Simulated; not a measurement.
CH6AlF: geometry relaxation

The run: geometry relaxation of CH6AlF. Method and program: RKS PBE0/def2-SVP.

The input holds or restrains some coordinates. It belongs to a series of runs on one base structure; here: pulled along the bonds that form and break, towards end B.

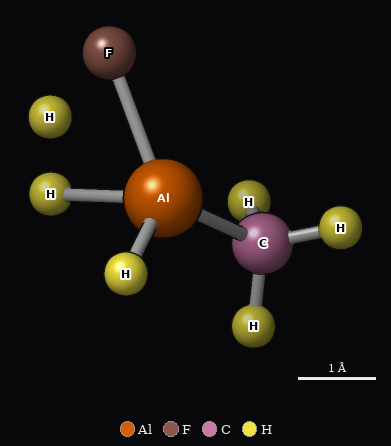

The structure as given in the input (ball-and-stick view, seen at a tilt). Sticks mark near contacts. Bond lengths as drawn: Al–C 1.97 Å, Al–F 2.04 Å, Al–H 1.56 to 1.86 Å and C–H 1.11 Å.

The input
```yaml
crystal:
  periodic: [false, false, false]
  atoms:
    - { symbol: Al, position_ang: [0.0, 0.0, 0.0] }
    - { symbol: F, position_ang: [0.0, 0.0, 2.04] }
    - { symbol: C, position_ang: [1.706, 0.0, -0.985] }
    - { symbol: H, position_ang: [2.0356, -1.0462, -1.1552] }
    - { symbol: H, position_ang: [1.5695, 0.508, -1.9624] }
    - { symbol: H, position_ang: [2.4756, 0.5381, -0.3932] }
    - { symbol: H, position_ang: [-1.351, 0.0, -0.78] }
    - { symbol: H, position_ang: [0.0834, 1.7631, 0.5865] }
    - { symbol: H, position_ang: [0.0624, 1.3199, 1.5347] }
basis:
  gaussian: { orbitals: def2-SVP }
hamiltonian:
  xc: pbe0
relax:
  f_tol: 0.15
  max_steps: 25
  restrain:
    - { distance: [0, 7], at: 1.56, k: 30.0 }
    - { distance: [8, 1], at: 0.92, k: 30.0 }
    - { distance: [0, 1], at: 2.89, k: 30.0 }
    - { distance: [8, 7], at: 1.86, k: 30.0 }
```

Run as:
```bash
dft run input.yaml --threads 1 --pin off --max-ram 2048MiB --backend cpu --events-out ev --progress --plain --runs-dir out
```

The program's output
```
The last accepted step is kept in [file] (removed where the run ends without a failure and the disk answers)
Engine: dft, aarch64-unknown-linux-gnu
Functional definition: PBE0
  parameter a = 0.25
  parameter kappa = 0.804
  parameter beta = 0.06672455060314922
  exchange = (1 - a)*pbe_x(kappa = kappa, mu = beta*pi^2/3) + a*exact_x
  correlation = pbe_c(beta = beta)
804 factors; integrals over basis functions are off by at most 4.0e-4 eV
mean field evaluation 1: about -10430.1509 eV, gradient 5.1e1 eV
mean field evaluation 2: about -10424.8636 eV, gradient 7.2e1 eV
mean field evaluation 4: about -10435.9271 eV, gradient 3.1e0 eV
mean field evaluation 8: about -10435.9602 eV, gradient 4.6e-2 eV
mean field -10435.96018769 eV, -383.5144631498 hartree, gradient 8.0e-6 eV, S^2 0.000000; 0 other end points of the search recorded, 0 dependent functions left out
the calculation of the forces begins
reference -10435.96021644 eV, -383.5144642062 hartree; 17, 17 occupied and 59, 59 virtual orbitals, 804 factors
relax step   1: F+E_penalty+E_count = -10435.96018769 eV  Δ(F+E_penalty+E_count) = +0.000e0 eV  max|allowed force component| = 2.390e0 eV/Å  E_restraint = 25.77553217 eV  max|allowed force component, restraints' pulls added| = 2.500e1 eV/Å  Δτ_max = 0.0000 Å  (24 SCF iters, accepted)
  distance Al 0 - H 7 = 1.8600 Å
  distance H 8 - F 1 = 1.4147 Å
  distance Al 0 - F 1 = 2.0400 Å
  distance H 8 - H 7 = 1.0469 Å
these checks for a lower state are left out or cut short: starts, cluster_reference, orbital_swaps, neighbouring_geometries, increment
804 factors; integrals over basis functions are off by at most 4.8e-4 eV
mean field evaluation 16: about -10434.6181 eV, gradient 1.2e1 eV
mean field -10435.37298603 eV, -383.4928838867 hartree, gradient 9.0e-6 eV, S^2 0.000000; 0 other end points of the search recorded, 0 dependent functions left out
[... from here on the field's lines of each further geometry are left out, up to the last ...]
relax step   2: F+E_penalty+E_count = -10435.37298603 eV  Δ(F+E_penalty+E_count) = +5.872e-1 eV  max|allowed force component| = 2.366e0 eV/Å  E_restraint = 11.52854353 eV  max|allowed force component, restraints' pulls added| = 1.676e1 eV/Å  Δτ_max = 0.1950 Å  (31 SCF iters, accepted)
relax step   3: F+E_penalty+E_count = -10435.65714397 eV  Δ(F+E_penalty+E_count) = -2.842e-1 eV  max|allowed force component| = 2.057e0 eV/Å  E_restraint = 3.09544335 eV  max|allowed force component, restraints' pulls added| = 8.557e0 eV/Å  Δτ_max = 0.1949 Å  (31 SCF iters, accepted)
relax step   4: F+E_penalty+E_count = -10435.76650653 eV  Δ(F+E_penalty+E_count) = -1.094e-1 eV  max|allowed force component| = 2.176e0 eV/Å  E_restraint = 0.16012187 eV  max|allowed force component, restraints' pulls added| = 3.832e0 eV/Å  Δτ_max = 0.1944 Å  (25 SCF iters, accepted)
relax step   5: F+E_penalty+E_count = -10435.97153445 eV  Δ(F+E_penalty+E_count) = -2.050e-1 eV  max|allowed force component| = 9.063e-1 eV/Å  E_restraint = 0.03514373 eV  max|allowed force component, restraints' pulls added| = 9.063e-1 eV/Å  Δτ_max = 0.1998 Å  (28 SCF iters, accepted)
relax step   6: F+E_penalty+E_count = -10435.96634156 eV  Δ(F+E_penalty+E_count) = +5.193e-3 eV  max|allowed force component| = 5.813e-1 eV/Å  E_restraint = 0.02179720 eV  max|allowed force component, restraints' pulls added| = 1.203e0 eV/Å  Δτ_max = 0.1557 Å  (26 SCF iters, accepted)
relax step   7: F+E_penalty+E_count = -10436.04909557 eV  Δ(F+E_penalty+E_count) = -8.275e-2 eV  max|allowed force component| = 4.402e-1 eV/Å  E_restraint = 0.00721442 eV  max|allowed force component, restraints' pulls added| = 4.402e-1 eV/Å  Δτ_max = 0.2000 Å  (25 SCF iters, accepted)
relax step   8: F+E_penalty+E_count = -10436.05706303 eV  Δ(F+E_penalty+E_count) = -7.967e-3 eV  max|allowed force component| = 5.619e-1 eV/Å  E_restraint = 0.00577561 eV  max|allowed force component, restraints' pulls added| = 1.754e-1 eV/Å  Δτ_max = 0.1087 Å  (23 SCF iters, accepted)
the calculation of the forces begins
reference -10436.06061548 eV, -383.5181538030 hartree; 17, 17 occupied and 59, 59 virtual orbitals, 804 factors
relax step   9: F+E_penalty+E_count = -10436.06058723 eV  Δ(F+E_penalty+E_count) = -3.524e-3 eV  max|allowed force component| = 4.102e-1 eV/Å  E_restraint = 0.00689184 eV  max|allowed force component, restraints' pulls added| = 7.561e-2 eV/Å  Δτ_max = 0.0510 Å  (23 SCF iters, accepted)
```

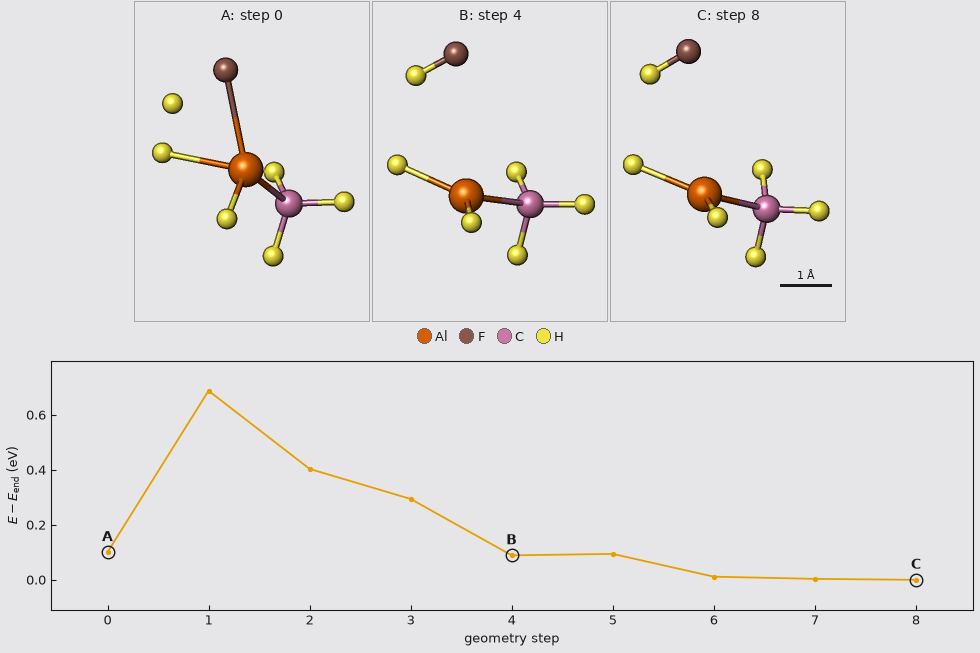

Frames of the restrained relaxation (ball-and-stick view, seen at a tilt) above the curves, on which the letters mark them (the first geometry is step 0 here and step 1 in the log).

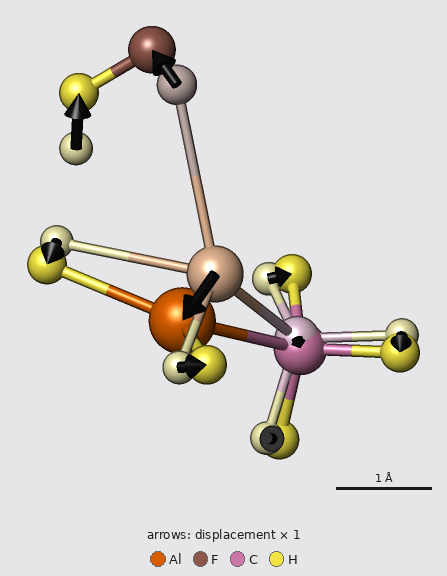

Start (faint) and end (solid) with the displacements as black arrows, at true length (ball-and-stick view, seen at a tilt). The two geometries are laid on each other by the best rigid fit. Over 8 geometry steps the energy falls by 0.100 eV. The largest force component goes from 2.4 to 0.41 eV/Å. Al1 moves most after the best rigid fit: 0.64 Å. By element the largest moves are Al 0.64 Å, H 0.62 Å, F 0.49 Å, C 0.12 Å. Distances before and after: Al1–F2 2.040 → 2.879 Å, F2–H9 1.415 → 0.927 Å, Al1–H8 1.860 → 1.577 Å, Al1–H7 1.560 → 1.590 Å. New bonds form: F2–H9 (1.41 → 0.93 Å). Bonds break: Al1–F2 (2.04 → 2.88 Å). Among the angles that change: C3–Al1–H8 96.8° → 118.3°, H7–Al1–H8 101.3° → 117.0°, C3–Al1–H7 120.0° → 124.4°. (Atoms are counted from 1 in the order of the input.)

```
  distance Al 0 - H 7 = 1.5767 Å
  distance H 8 - F 1 = 0.9273 Å
  distance Al 0 - F 1 = 2.8788 Å
  distance H 8 - H 7 = 1.8589 Å
804 factors; integrals over basis functions are off by at most 1.1e-3 eV
mean field -10436.06058723 eV, -383.5181527647 hartree, gradient 6.2e-5 eV, S^2 0.000000; 1 other end points of the search recorded, 0 dependent functions left out
the calculation of the forces begins
reference -10436.06061548 eV, -383.5181538030 hartree; 17, 17 occupied and 59, 59 virtual orbitals, 804 factors
Total energy: -10436.06061548 eV, -383.5181538030 hartree
Atom 0 at    -0.032657     0.469928    -0.435338 Å, force     0.058965    -0.372680     0.100340 eV/Å
Atom 1 at     0.120603     0.251443     2.431112 Å, force     0.027527    -0.233411    -0.211564 eV/Å
Atom 2 at     1.742505     0.003022    -1.094621 Å, force     0.006002    -0.020445     0.002502 eV/Å
Atom 3 at     1.842446    -1.070430    -1.319576 Å, force     0.014088    -0.003461    -0.006186 eV/Å
Atom 4 at     1.958897     0.550321    -2.029758 Å, force    -0.013328    -0.000281    -0.000950 eV/Å
Atom 5 at     2.530935     0.281827    -0.376705 Å, force    -0.003911    -0.009142    -0.003196 eV/Å
Atom 6 at    -1.364416    -0.313712    -0.810627 Å, force     0.017215    -0.010718     0.001954 eV/Å
Atom 7 at    -0.195044     1.797023     0.400475 Å, force    -0.057567     0.410156     0.261322 eV/Å
Atom 8 at    -0.021768     1.113478     2.120439 Å, force    -0.048991     0.239981    -0.144223 eV/Å
Dipole moment:     0.107693     0.215827    -0.157449 e Å
```

Trajectory as extended XYZ (Å, eV, eV/Å), 9 frames, from step=1 to step=9
```
9
Properties=species:S:1:pos:R:3:forces:R:3 step=1 energy=-10435.96019
Al    0.0000    0.0000    0.0000    0.6750   1.2536   1.9869
F     0.0000    0.0000    2.0400   -0.0101  -0.1003  -2.2808
C     1.7060    0.0000   -0.9850   -0.1221  -0.4525   0.6002
H     2.0356   -1.0462   -1.1552    0.1761   0.3374  -0.1365
H     1.5695    0.5080   -1.9624   -0.0191  -0.1788   0.2546
H     2.4756    0.5381   -0.3932   -0.0999  -0.2360  -0.2604
H    -1.3510    0.0000   -0.7800   -0.4694  -0.3785   0.2163
H     0.0834    1.7631    0.5865   -0.0929  -0.3229   2.0102
H     0.0624    1.3199    1.5347   -0.0374   0.0782  -2.3904
9
Properties=species:S:1:pos:R:3:forces:R:3 step=2 energy=-10435.37299
Al    0.0058    0.0791   -0.1107    0.5194   1.8992   1.5379
F     0.0031    0.0668    2.1601    0.1101   2.2272  -2.3662
C     1.7127   -0.0021   -0.9875    0.3377  -0.7472   0.2575
H     2.0379   -1.0448   -1.1567    0.2451   0.2293  -0.2093
H     1.5708    0.5061   -1.9610    0.0583  -0.1065   0.1201
H     2.4758    0.5362   -0.3950   -0.0830  -0.1537  -0.2013
H    -1.3625   -0.0034   -0.7835   -0.8846  -0.6134  -0.0573
H     0.0823    1.7591    0.4438   -0.1659  -0.6149   1.3482
H     0.0556    1.1858    1.6761   -0.1372  -2.1200  -0.4296
9
Properties=species:S:1:pos:R:3:forces:R:3 step=3 energy=-10435.65714
Al    0.0117    0.1685   -0.2475    0.1483   2.0574   1.1538
F     0.0069    0.1537    2.2769    0.0861   1.6908  -1.6180
C     1.7243   -0.0119   -0.9915    0.7267  -0.7576  -0.1141
H     2.0436   -1.0462   -1.1609    0.3427  -0.0220  -0.2892
H     1.5737    0.5038   -1.9601    0.2151  -0.0833  -0.0027
H     2.4749    0.5345   -0.3971   -0.0563  -0.0987  -0.1491
H    -1.3815   -0.0160   -0.7887   -1.1676  -0.8129  -0.2833
H     0.0788    1.7431    0.3355   -0.1951  -0.4181   0.6472
H     0.0490    1.0533    1.8188   -0.0998  -1.5555   0.6555
9
Properties=species:S:1:pos:R:3:forces:R:3 step=4 energy=-10435.76651
Al    0.0105    0.2993   -0.3913   -0.6774   0.6798   0.7031
F     0.0087    0.2053    2.4008   -0.0915  -2.0360   0.6380
C     1.7512   -0.0349   -1.0073    0.3082  -0.3263  -0.1626
H     2.0667   -1.0620   -1.1804    0.2904  -0.2064  -0.2608
H     1.6016    0.4958   -1.9688    0.4502  -0.0828  -0.1949
H     2.4790    0.5261   -0.4040    0.0421  -0.0793  -0.1017
H    -1.4470   -0.0684   -0.8119   -0.2472  -0.5138  -0.1341
H     0.0646    1.7306    0.2823   -0.1572   0.3889   0.5650
H     0.0461    0.9911    1.9660    0.0824   2.1759  -1.0521
9
Properties=species:S:1:pos:R:3:forces:R:3 step=5 energy=-10435.97153
Al   -0.0727    0.4583   -0.4644    0.1596  -0.4561   0.5557
F     0.1973    0.1874    2.3587   -0.1617   0.1847  -0.3399
C     1.7028   -0.0683   -1.0015    0.2201   0.5325  -0.9063
H     2.0524   -1.0829   -1.2109   -0.2442  -0.2985   0.1047
H     1.7942    0.4701   -1.9794    0.0040  -0.1777   0.1070
H     2.4567    0.4341   -0.3917    0.1859   0.0593   0.3918
H    -1.4552   -0.1710   -0.8741   -0.1533  -0.1048  -0.1080
H    -0.0998    1.7973    0.3742   -0.1202   0.4132   0.2008
H     0.0058    1.0579    2.0745    0.1098  -0.1528  -0.0057
9
Properties=species:S:1:pos:R:3:forces:R:3 step=6 energy=-10435.96634
Al   -0.0459    0.4099   -0.4450   -0.1891  -0.2327   0.5110
F     0.0501    0.1829    2.4094    0.0459   0.5292  -0.5813
C     1.7220   -0.0538   -1.0119    0.1773   0.1965  -0.4529
H     2.0602   -1.0736   -1.2078   -0.0753  -0.2427   0.0056
H     1.7366    0.4819   -1.9842    0.1705  -0.0744  -0.1211
H     2.4661    0.4684   -0.4006    0.1376  -0.0010   0.1888
H    -1.4562   -0.1547   -0.8545   -0.1088  -0.1941  -0.1090
H    -0.0551    1.7732    0.3419   -0.0633   0.4700   0.3786
H     0.1036    1.0487    2.0381   -0.0949  -0.4507   0.1805
9
Properties=species:S:1:pos:R:3:forces:R:3 step=7 energy=-10436.04910
Al   -0.0351    0.4584   -0.4128   -0.1498  -0.4215  -0.1151
F     0.1110    0.2498    2.4564    0.0304  -0.2244  -0.2520
C     1.7258   -0.0161   -1.0833    0.4402   0.1629   0.0558
H     1.8843   -1.0862   -1.3021   -0.0802   0.0939   0.0244
H     1.9176    0.5419   -2.0243   -0.0893  -0.1133   0.0961
H     2.5202    0.3153   -0.3835   -0.1341  -0.1237  -0.1151
H    -1.3687   -0.2862   -0.8764    0.0540   0.0164   0.1065
H    -0.2042    1.7994    0.4018   -0.0004   0.3467   0.3144
H     0.0304    1.1065    2.1096   -0.0709   0.2630  -0.1150
9
Properties=species:S:1:pos:R:3:forces:R:3 step=8 energy=-10436.05706
Al   -0.0353    0.4955   -0.4296    0.1844  -0.5619   0.0578
F     0.1204    0.2439    2.4348    0.0189  -0.1781  -0.2803
C     1.7388    0.0049   -1.0830   -0.0365   0.0417  -0.0437
H     1.8218   -1.0659   -1.3241   -0.0149  -0.0237   0.0010
H     1.9556    0.5596   -2.0135    0.0073   0.0054  -0.0232
H     2.5416    0.2610   -0.3750    0.0095   0.0181   0.0502
H    -1.3392   -0.3367   -0.7848   -0.0503   0.0301  -0.0033
H    -0.2034    1.8321    0.3847   -0.0664   0.4032   0.3160
H    -0.0188    1.0886    2.0760   -0.0520   0.2652  -0.0743
9
Properties=species:S:1:pos:R:3:forces:R:3 step=9 energy=-10436.06059
Al   -0.0327    0.4699   -0.4353    0.0590  -0.3727   0.1003
F     0.1206    0.2514    2.4311    0.0275  -0.2334  -0.2116
C     1.7425    0.0030   -1.0946    0.0060  -0.0204   0.0025
H     1.8424   -1.0704   -1.3196    0.0141  -0.0035  -0.0062
H     1.9589    0.5503   -2.0298   -0.0133  -0.0003  -0.0009
H     2.5309    0.2818   -0.3767   -0.0039  -0.0091  -0.0032
H    -1.3644   -0.3137   -0.8106    0.0172  -0.0107   0.0020
H    -0.1950    1.7970    0.4005   -0.0576   0.4102   0.2613
H    -0.0218    1.1135    2.1204   -0.0490   0.2400  -0.1442
```

Key numbers

- outcome: converged under the restraints of the input
- total energy: −10436.0606 eV
- mean-field energy: −10436.0606 eV
- largest force (length of the vector) at the end, held atoms and coordinates included: 0.490 eV/Å
- hardware: 1 thread of Arm Neoverse V2, 24 GiB of memory available, shared host
- wall time: 20 s
- peak memory: 0.15 GiB
